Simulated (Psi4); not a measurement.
## C2H5B: property calculation (part 1 of 2)

System: C2H5B (BH2(vinyl)), SMILES [H]B([H])C=C.
Method: HF/def2-SVP, RHF, dispersion D4, ddCOSMO solvent acetone (Psi4 1.11).

The geometry comes from this level: GFN2-xTB.

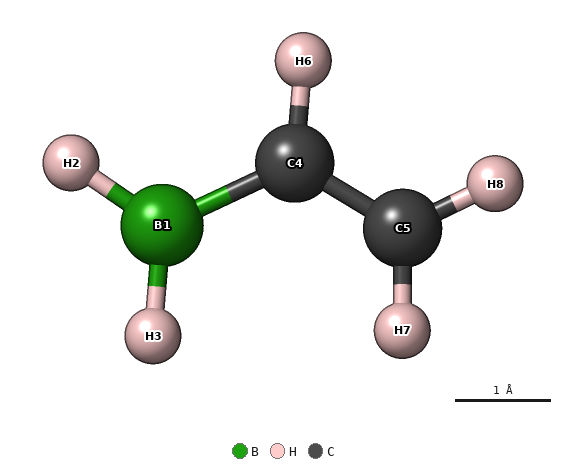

**Figure 1.** The input geometry (ball-and-stick view, seen at a tilt; atoms are numbered from 1 in the order of the input). Bond lengths as drawn: B–C 1.54 Å, B–H 1.17 Å, C–C 1.33 Å and C–H 1.08 to 1.09 Å.

Results in brief:

- outcome: converged
- total energy: −103.230467 hartree
- dispersion energy: −0.014985 hartree
- solvation energy: −0.001571 hartree
- basis functions: 67
- HOMO: −10.64 eV
- LUMO: 1.76 eV
- dipole moment: 1.41 D
- hardware: 1 thread of Intel Xeon @ 2.90GHz (Ice Lake), 12 GiB of memory available, shared host
- wall time: 23 s
- peak memory: 0.29 GiB

Settings noted for this run: orbital_optimizer_package set to ooo.

The input (c2h5b.dat):
```
memory 1600 MB

molecule mol {
  0 1
  B
  H 1 1.168855
  H 1 1.169219 2 119.94039
  C 1 1.543203 2 120.34608 3 -179.72471
  C 4 1.334637 1 123.62186 2 179.29816
  H 4 1.085811 5 116.68837 1 179.79765
  H 5 1.078721 4 121.23901 6 179.97159
  H 5 1.08066 7 115.73778 4 179.96374
  symmetry c1
}

set basis def2-SVP
set reference rhf
set scf_type mem_df
set orbital_optimizer_package ooo
set ddx true
set ddx_model cosmo
set ddx_solvent acetone
set ddx_radii_set uff

e_tot, wfn = energy('hf-d4', return_wfn=True)
oeprop(wfn, 'MULLIKEN_CHARGES', 'MBIS_CHARGES', 'WIBERG_LOWDIN_INDICES')
print_variables()
```

Run as:
```bash
psi4 -n 1 c2h5b.dat c2h5b.out
```

Output:
```
Psi4 1.11 release

  PCM or DDX continuum solvation does not make use of molecular symmetry: further calculations in C1 point group.

   => Loading Basis Set <=

    Name: DEF2-SVP
    Role: ORBITAL
    Keyword: BASIS

   => HF-D4(BJ,EEQ)ATM: Empirical Dispersion <=

        a1 =       0.449592
        a2 =       3.357436
       alp =      16.000000
        s6 =       1.000000
        s8 =       1.616798
        s9 =       1.000000
        ga =       3.000000
        gc =       2.000000
        wf =       6.000000

         ---------------------------------------------------------
                                   SCF
                              RHF Reference
                        1 Threads,   1525 MiB Core
         ---------------------------------------------------------

  ==> Geometry <==

    Molecular point group: c1
    Full point group: C1

    Geometry (in Angstrom), charge = 0, multiplicity = 1:

       Center              X                  Y                   Z               Mass
    ------------   -----------------  -----------------  -----------------  -----------------
         B            0.009437092098     0.924726448564     0.992879595377    11.009305360000
         H            0.009437092098     0.924726448564     2.161734595377     1.007825032230
         H            0.009437092098     1.937907479357     0.409323883552     1.007825032230
         C            0.003038348529    -0.407026174315     0.213219729318    12.000000000000
         C           -0.010941364151    -0.483265843337    -1.119164600472    12.000000000000
         H            0.006646875504    -1.347713202059     0.755511553052     1.007825032230
         H           -0.015832719645     0.405588466477    -1.730354494374     1.007825032230
         H           -0.018677639648    -1.421505546826    -1.655329168901     1.007825032230

  Running in c1 symmetry.

  Rotational constants: A =      1.70641  B =      0.33269  C =      0.27841 [cm^-1]
  Rotational constants: A =  51156.98857  B =   9973.77366  C =   8346.55182 [MHz]
  Nuclear repulsion =   58.129023031540640

  Charge       = 0
  Multiplicity = 1
  Electrons    = 22
  Nalpha       = 11
  Nbeta        = 11

  ==> Algorithm <==

  SCF Algorithm Type is MEM_DF.
  DIIS enabled.
  MOM disabled.
  Fractional occupation disabled.
  Guess Type is SAD.
  Energy threshold   = 1.00e-06
  Density threshold  = 1.00e-06
  Integral threshold = 1.00e-12

  ==> Primary Basis <==

  Basis Set: DEF2-SVP
    Blend: DEF2-SVP
    Number of shells: 33
    Number of basis functions: 67
    Number of Cartesian functions: 70
    Spherical Harmonics?: true
    Max angular momentum: 2

   => Loading Basis Set <=

    Name: (DEF2-SVP AUX)
    Role: JKFIT
    Keyword: DF_BASIS_SCF

  +----------------------------------------------------------------+
  |                                                                |
  |                        888      888 Y8b    d8Y                 |
  |                        888      888  Y8b  d8Y                  |
  |                        888      888   Y8888Y                   |
  |                    .d88888  .d88888    Y88Y                    |
  |                   d88  888 d88  888    d88b                    |
  |                   888  888 888  888   d8888b                   |
  |                   Y88b 888 Y88b 888  d8Y  Y8b                  |
  |                     Y88888   Y88888 d8Y    Y8b                 |
  |                                                                |
  |                              |
  |                         Version: 0.7.0                         |
  |                                                                |
  +----------------------------------------------------------------+
    enable_fmm              = True
    eta                     = 0.1
    fmm_local_lmax          = 6
    fmm_multipole_lmax      = 9
    incore                  = False
    jacobi_n_diis           = 20
    lmax                    = 9
    logfile                 =
    maxiter                 = 100
    n_lebedev               = 302
    n_proc                  = 1
    shift                   = -1.0
    solvent_kappa           = 0.0
    solvent_epsilon         = 20.493
    solvent_epsilon_optical = 1.841
    tol                     = 1e-08

    DDX numerical integration setup:

    dft_block_scheme     = ATOMIC
    dft_nuclear_scheme   = BECKE
    dft_pruning_scheme   = ROBUST
    dft_radial_points    = 35
    dft_radial_scheme    = BECKE
    dft_spherical_points = 110

    Cavity sphere setup (in Angstrom):

    Charge       X            Y            Z          Radius
    ------   ----------   ----------   ----------   ----------
      5.00     0.009437     0.924726     0.992880     2.245650
      1.00     0.009437     0.924726     2.161735     1.587300
      1.00     0.009437     1.937907     0.409324     1.587300
      6.00     0.003038    -0.407026     0.213220     2.118050
      6.00    -0.010941    -0.483266    -1.119165     2.118050
      1.00     0.006647    -1.347713     0.755512     1.587300
      1.00    -0.015833     0.405588    -1.730354     1.587300
      1.00    -0.018678    -1.421506    -1.655329     1.587300

    Cavity sphere setup (in Bohr):

    Charge       X            Y            Z          Radius
    ------   ----------   ----------   ----------   ----------
      5.00     0.017834     1.747480     1.876271     4.243663
      1.00     0.017834     1.747480     4.085086     2.999562
      1.00     0.017834     3.662114     0.773510     2.999562
      6.00     0.005742    -0.769168     0.402927     4.002534
      6.00    -0.020676    -0.913240    -2.114915     4.002534
      1.00     0.012561    -2.546809     1.427710     2.999562
      1.00    -0.029920     0.766451    -3.269896     2.999562
      1.00    -0.035296    -2.686256    -3.128119     2.999562

  ==> Integral Setup <==

  DFHelper Memory: AOs need 0.012 GiB; user supplied 1.118 GiB.
  SCF_SUBTYPE=INCORE selected. In-core MEM_DF algorithm will be used.
  Using in-core AOs.

  ==> MemDFJK: Density-Fitted J/K Matrices <==

    J tasked:                   Yes
    K tasked:                   Yes
    wK tasked:                   No
    Memory [MiB]:              1144
    Algorithm:                 Core
    Schwarz Cutoff:           1E-12
    Mask sparsity (%):       0.2673
    Fitting Condition:        1E-10

   => Auxiliary Basis Set <=

  Basis Set: (DEF2-SVP AUX)
    Blend: DEF2-UNIVERSAL-JKFIT
    Number of shells: 105
    Number of basis functions: 315
    Number of Cartesian functions: 367
    Spherical Harmonics?: true
    Max angular momentum: 4

  Minimum eigenvalue in the overlap matrix is 3.0657972011E-03.
  Reciprocal condition number of the overlap matrix is 5.5835255811E-04.
    Using symmetric orthogonalization.

  ==> Pre-Iterations <==

  SCF Guess: Superposition of Atomic Densities via on-the-fly atomic UHF (no occupation information).

   -------------------------
    Irrep   Nso     Nmo
   -------------------------
     A         67      67
   -------------------------
    Total      67      67
   -------------------------

  ==> Iterations <==

                           Total Energy        Delta E     RMS |[F,P]|

    Note: OpenOrbitalOptimizer not compatible with at least one of the following. Falling back to orbital_optimizer_package=internal
          reference='RHF', soscf=0, mom=False, frac=False, efp=False,
          pcm=0, ddx=1, pe=0, autograc=False, level_shift=False,
          guess_mix=0
   @DF-RHF iter SAD:  -102.30048946747830   -1.02300e+02   0.00000e+00
   @DF-RHF iter   1:  -103.17294942930454   -8.72460e-01   4.27358e-03 ADIIS/DIIS
   @DF-RHF iter   2:  -103.22281933332027   -4.98699e-02   1.65660e-03 ADIIS/DIIS
   @DF-RHF iter   3:  -103.22983847593514   -7.01914e-03   3.79491e-04 ADIIS/DIIS
   @DF-RHF iter   4:  -103.23043180984283   -5.93334e-04   9.18525e-05 DIIS
   @DF-RHF iter   5:  -103.23046036047874   -2.85506e-05   2.25026e-05 DIIS
   @DF-RHF iter   6:  -103.23046584974205   -5.48926e-06   1.28225e-05 DIIS
   @DF-RHF iter   7:  -103.23046708627531   -1.23653e-06   5.00159e-06 DIIS
   @DF-RHF iter   8:  -103.23046736862332   -2.82348e-07   8.78578e-07 DIIS
  Energy and wave function converged.

  ==> Post-Iterations <==

    Orbital Energies [Eh]
    ---------------------

    Doubly Occupied:

       1A    -11.257266     2A    -11.213188     3A     -7.599815
       4A     -1.032412     5A     -0.796700     6A     -0.685857
       7A     -0.627742     8A     -0.565224     9A     -0.484048
      10A     -0.469398    11A     -0.391119

    Virtual:

      12A      0.064665    13A      0.204927    14A      0.208349
      15A      0.234531    16A      0.252871    17A      0.277415
      18A      0.317722    19A      0.326942    20A      0.356714
      21A      0.405437    22A      0.527545    23A      0.534544
      24A      0.600882    25A      0.643395    26A      0.716393
      27A      0.726691    28A      0.817338    29A      0.842915
      30A      0.884244    31A      0.886772    32A      0.911742
      33A      0.915304    34A      0.954949    35A      1.045353
      36A      1.100873    37A      1.167215    38A      1.240736
      39A      1.315672    40A      1.451464    41A      1.527066
      42A      1.612728    43A      1.645728    44A      1.687641
      45A      1.868038    46A      1.882827    47A      1.940068
      48A      2.010906    49A      2.016300    50A      2.119751
      51A      2.125590    52A      2.131812    53A      2.195816
      54A      2.239311    55A      2.369048    56A      2.457458
      57A      2.477311    58A      2.661630    59A      2.679589
      60A      2.805010    61A      2.817599    62A      2.917084
      63A      2.997286    64A      3.141078    65A      3.208175
      66A      3.430521    67A      3.669030

    Final Occupation by Irrep:
              A
    DOCC [    11 ]
    NA   [    11 ]
    NB   [    11 ]

  @DF-RHF Final Energy:  -103.23046736862332

   => Energetics <=

    Nuclear Repulsion Energy =             58.1290230315406404
    One-Electron Energy =                -252.4594460905574351
    Two-Electron Energy =                  91.1165118550445072
    DD Solvation Energy =                 -0.0015712816141780
    Total Energy =                       -103.2304673686233230

Computation Completed
```
